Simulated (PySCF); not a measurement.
# AlNH5F: geometry relaxation

System: AlNH5F.
Method: PBE0-D3(BJ)/def2-SVP geometry optimisation, gas phase (PySCF 2.14.0).

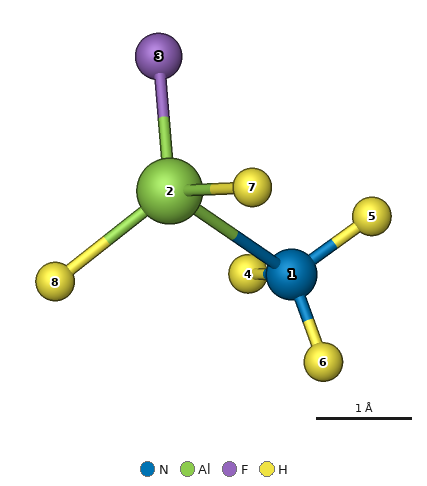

The starting structure (ball-and-stick view, seen at a tilt; atoms are numbered from 1 in the order of the input). Sticks mark near contacts. Bond lengths as drawn: Al–F 1.66 Å, Al–H 1.54 to 1.55 Å, Al–N 2.05 Å and H–N 1.00 to 1.05 Å.

## Input
```
{"job": {"xc": "PBE0", "basis": "def2-SVP", "d3": "d3bj", "grid": 1, "shake": 0.01, "kind": "geom"}, "charge": 0, "multiplicity": 1}
N     -0.968530    -0.044750    -0.060650
Al     1.076400    -0.065320     0.045870
F      1.198440     1.560380     0.360600
H     -1.313390     0.328490     0.820590
H     -1.253580     0.641890    -0.798510
H     -1.439950    -0.902710    -0.271010
H      1.450420    -0.520000    -1.382630
H      1.305320    -1.017090     1.233270
```

The first line tells a small driver script what to run in PySCF; the rest is the geometry in Å.

Machine: 1 CPU thread, shared host.

Launched with:
```bash
OMP_NUM_THREADS=1 python <driver script> task.json out
```

## Output
```
step   0  E = -399.65061607  max force = 0.031168
step   1  E = -399.65240068  max force = 0.007702
step   2  E = -399.65334178  max force = 0.003540
step   3  E = -399.65381438  max force = 0.003471
step   4  E = -399.65400541  max force = 0.002559
step   5  E = -399.65410603  max force = 0.001382
step   6  E = -399.65412276  max force = 0.000523
step   7  E = -399.65412866  max force = 0.000192
optimisation converged
```

## Trajectory as extended XYZ (Å, eV, eV/Å), 8 frames, from step=0 to step=7
```
8
Properties=species:S:1:pos:R:3:forces:R:3 step=0 energy=-10875.04719
N    -0.9685   -0.0447   -0.0607    0.1171   1.6027  -0.8291
Al    1.0764   -0.0653    0.0459   -0.2839  -0.3386  -0.2014
F     1.1984    1.5604    0.3606    0.0835   0.9433   0.2031
H    -1.3134    0.3285    0.8206   -0.1846  -0.0517   0.1673
H    -1.2536    0.6419   -0.7985    0.3044  -0.6532   0.7279
H    -1.4400   -0.9027   -0.2710   -0.3872  -0.8285  -0.0448
H     1.4504   -0.5200   -1.3826    0.2109  -0.1742  -0.7679
H     1.3053   -1.0171    1.2333    0.1398  -0.4999   0.7449
8
Properties=species:S:1:pos:R:3:forces:R:3 step=1 energy=-10875.09575
N    -0.9891    0.0025   -0.0904    0.1676  -0.3952   0.1439
Al    1.0609   -0.1180    0.1300    0.0636   0.0030   0.1607
F     1.2032    1.5510    0.4254    0.0001  -0.2108  -0.0386
H    -1.4943    0.4299    0.6873    0.1249   0.0975  -0.0220
H    -0.9988    0.6422   -0.8786   -0.3961   0.1962  -0.2243
H    -1.4857   -0.8560   -0.3459    0.1380   0.1650  -0.0778
H     1.4522   -0.5830   -1.3622   -0.0668   0.0631   0.1195
H     1.3063   -1.0866    1.3837   -0.0314   0.0811  -0.0613
8
Properties=species:S:1:pos:R:3:forces:R:3 step=2 energy=-10875.12136
N    -0.9814    0.0018   -0.1016    0.1612   0.0506  -0.1334
Al    1.0655   -0.1209    0.1369   -0.0171   0.0306   0.0329
F     1.2152    1.5424    0.4299    0.0186  -0.0699   0.0185
H    -1.4698    0.4254    0.6877    0.0377   0.0127   0.0526
H    -1.0530    0.6523   -0.8877   -0.1820  -0.0325   0.0282
H    -1.4706   -0.8564   -0.3564    0.0142  -0.0109  -0.0209
H     1.4530   -0.5781   -1.3482    0.0018  -0.0024   0.0130
H     1.2955   -1.0845    1.3886   -0.0343   0.0218   0.0092
8
Properties=species:S:1:pos:R:3:forces:R:3 step=3 energy=-10875.13422
N    -0.9711    0.0060   -0.1191    0.0191   0.1785  -0.1281
Al    1.0711   -0.1156    0.1345   -0.0656  -0.0034  -0.0359
F     1.2337    1.5382    0.4496    0.0360   0.0333   0.0146
H    -1.4375    0.4144    0.6924    0.0061  -0.0648   0.0542
H    -1.1189    0.6591   -0.8931   -0.0015  -0.0405   0.0321
H    -1.4497   -0.8599   -0.3648   -0.0162  -0.0771   0.0469
H     1.4690   -0.5824   -1.3408    0.0471  -0.0019  -0.0243
H     1.2580   -1.0779    1.3904   -0.0251  -0.0242   0.0404
8
Properties=species:S:1:pos:R:3:forces:R:3 step=4 energy=-10875.13942
N    -0.9692    0.0109   -0.1314   -0.0550   0.1316  -0.0727
Al    1.0699   -0.1121    0.1308   -0.0173   0.0044  -0.0674
F     1.2564    1.5365    0.4554    0.0160   0.0458   0.0240
H    -1.4190    0.4002    0.6993    0.0003  -0.0558   0.0276
H    -1.1629    0.6635   -0.8955    0.0545  -0.0299   0.0285
H    -1.4377   -0.8650   -0.3641    0.0038  -0.0557   0.0480
H     1.5009   -0.5744   -1.3370    0.0276  -0.0152  -0.0105
H     1.2164   -1.0776    1.3918   -0.0300  -0.0253   0.0225
8
Properties=species:S:1:pos:R:3:forces:R:3 step=5 energy=-10875.14215
N    -0.9669    0.0168   -0.1413   -0.0711   0.0368  -0.0033
Al    1.0699   -0.1046    0.1228   -0.0063  -0.0035  -0.0233
F     1.2724    1.5387    0.4675    0.0103   0.0205  -0.0014
H    -1.4029    0.3855    0.7063    0.0014  -0.0115  -0.0018
H    -1.1925    0.6673   -0.8971    0.0399  -0.0134   0.0141
H    -1.4212   -0.8713   -0.3594    0.0212  -0.0152   0.0110
H     1.5288   -0.5726   -1.3356    0.0134   0.0051   0.0033
H     1.1669   -1.0779    1.3860   -0.0089  -0.0187   0.0014
8
Properties=species:S:1:pos:R:3:forces:R:3 step=6 energy=-10875.14261
N    -0.9688    0.0180   -0.1418   -0.0269  -0.0035   0.0212
Al    1.0682   -0.1035    0.1221    0.0091   0.0097  -0.0056
F     1.2777    1.5393    0.4678   -0.0011  -0.0011   0.0037
H    -1.4046    0.3826    0.7076   -0.0001   0.0014  -0.0068
H    -1.1934    0.6681   -0.8972    0.0100   0.0024  -0.0066
H    -1.4173   -0.8736   -0.3585    0.0152   0.0002  -0.0027
H     1.5387   -0.5666   -1.3342   -0.0015  -0.0017   0.0031
H     1.1540   -1.0824    1.3833   -0.0046  -0.0075  -0.0063
8
Properties=species:S:1:pos:R:3:forces:R:3 step=7 energy=-10875.14277
N    -0.9693    0.0186   -0.1415    0.0000  -0.0028   0.0099
Al    1.0681   -0.1024    0.1227    0.0007   0.0057   0.0089
F     1.2779    1.5398    0.4723    0.0002  -0.0080   0.0011
H    -1.4076    0.3824    0.7066   -0.0020   0.0029  -0.0053
H    -1.1898    0.6685   -0.8981   -0.0042   0.0001  -0.0047
H    -1.4138   -0.8744   -0.3599    0.0062   0.0026  -0.0050
H     1.5396   -0.5644   -1.3335   -0.0021   0.0027   0.0004
H     1.1495   -1.0861    1.3806    0.0013  -0.0032  -0.0053
```

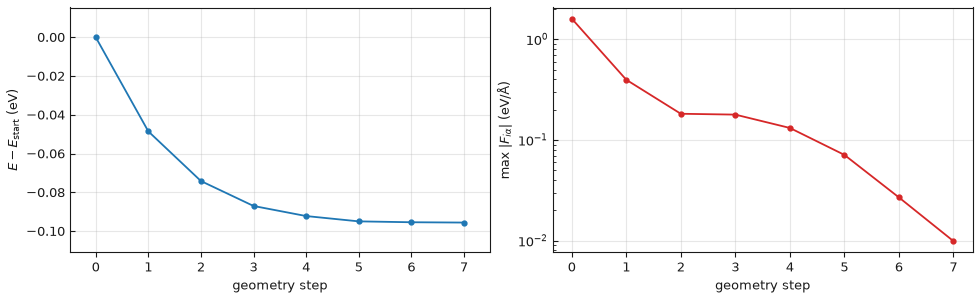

Progress of the relaxation, step by step (steps are counted from 0).

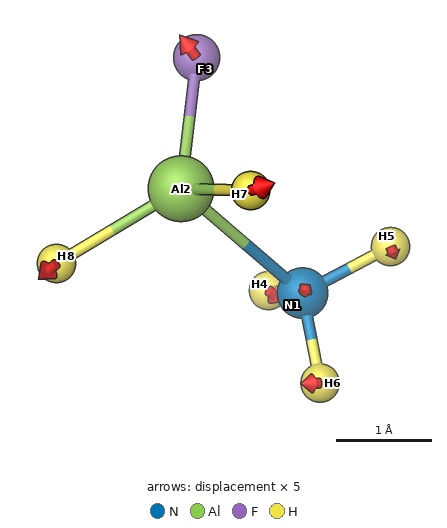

The starting structure with the displacements as red arrows, magnified 5 times (ball-and-stick view, seen at a tilt). The two geometries are laid on each other by the best rigid fit. Over 7 geometry steps the energy falls by 0.096 eV. Largest force component: 1.6 eV/Å at the start, 0.0099 eV/Å at the end. The largest move after the best rigid fit is that of H7, 0.067 Å. By element the largest moves are H 0.067 Å, F 0.063 Å, N 0.029 Å, Al 0.006 Å. Distances before and after: Al2–H8 1.539 → 1.599 Å, Al2–H7 1.545 → 1.599 Å, Al2–F3 1.660 → 1.692 Å, N1–H5 1.047 → 1.021 Å. Among the angles that change: Al2–N1–H6 118.2° → 114.0°, Al2–N1–H4 107.3° → 109.8°, H4–N1–H6 109.7° → 107.6°. (Atoms are counted from 1 in the order of the input.)

## Results in brief

```tsv
quantity	value
outcome	converged
total energy	−399.654129 hartree
dipole moment	5.88 D
point group	Cs
wall time	10 s
peak memory	0.31 GiB
```

Hardware used: one thread of Arm Neoverse V2. The machine was shared with other jobs.
